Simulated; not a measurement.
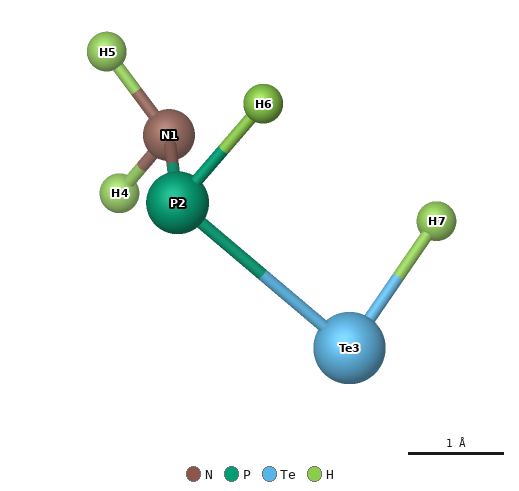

PNH4Te, before the relaxation. The picture is a ball-and-stick view, seen from a free direction.

The run was meant to prepare an end point of a later path (inversion) calculation, from a guessed geometry; whether the relaxed structure still is that end point isn't judged here.

Computed with an electronic-structure code, RKS PBE-D4/def2-SVPD.

Input file:
```yaml
crystal:
  periodic: [false, false, false]
  atoms:
    - { symbol: "N", position_ang: [-0.6162, 0.4288, -0.6871] }
    - { symbol: P, position_ang: [-0.4689, 0.1309, 1.0519] }
    - { symbol: Te, position_ang: [0.8872, -1.896, 0.6628] }
    - { symbol: H, position_ang: [-1.322, -0.1724, -1.0556] }
    - { symbol: H, position_ang: [-1.0621, 1.4285, -0.7927] }
    - { symbol: H, position_ang: [0.6823, 1.0287, 1.196] }
    - { symbol: H, position_ang: [1.9609, -1.0167, -0.4208] }
basis:
  gaussian: { orbitals: def2-SVPD }
hamiltonian:
  xc: pbe
  dispersion: d4
relax:
  f_tol: 0.015
  max_steps: 40
```

Launched with:
```bash
dft run input.yaml --threads 2 --pin off --max-ram 3072MiB --backend cpu --events-out ev --progress --plain --runs-dir out
```

### Where does the relaxation end?

The largest move after the best rigid fit is that of H5, 0.91 Å. By element the largest moves are H 0.91 Å, N 0.57 Å, Te 0.27 Å, P 0.13 Å. Some distances before and after: P2–Te3 2.470 → 2.568 Å, N1–H5 1.100 → 1.023 Å, Te3–H7 1.761 → 1.685 Å, N1–P2 1.770 → 1.727 Å. Among the angles between lasting bonds that change: N1–P2–Te3 91.7° → 109.7°, P2–N1–H5 106.3° → 120.0°, H4–N1–H5 103.0° → 110.9°. After 13 accepted moves (14 points after the start) the energy has fallen by 0.516 eV. Largest force component: 3.4 eV/Å at the start, 0.0084 eV/Å at the end. The line search rejected the trial step at point 13 of the run, counted from 0.

The structure at the end:

```xyz
7

N    -1.0784    0.6872   -0.4658
P    -0.4968    0.0127    1.0142
Te    1.1127   -1.9226    0.5079
H    -1.9043    0.2216   -0.8473
H    -0.4199    0.9306   -1.2096
H     0.5691    0.9605    1.1881
H     2.2787   -0.9582   -0.2330
```

After the run, drawn alike:

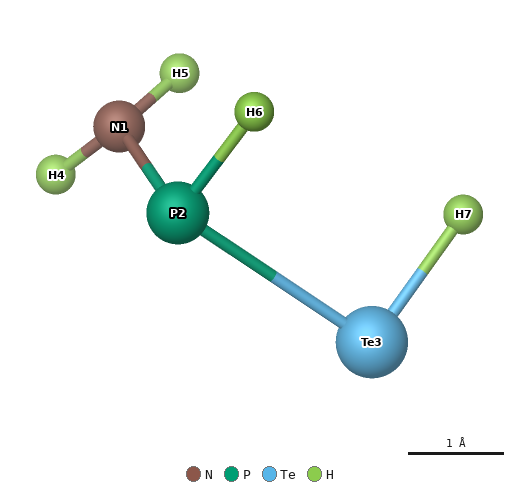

Cost: the PBE-D4/def2-SVPD relaxation behind this (7 atoms in its input) took 20 s of wall time on 2 threads of AMD EPYC 9R14 (Zen 4), with a peak memory of 0.16 GiB. The host was shared, and the program was a development build.
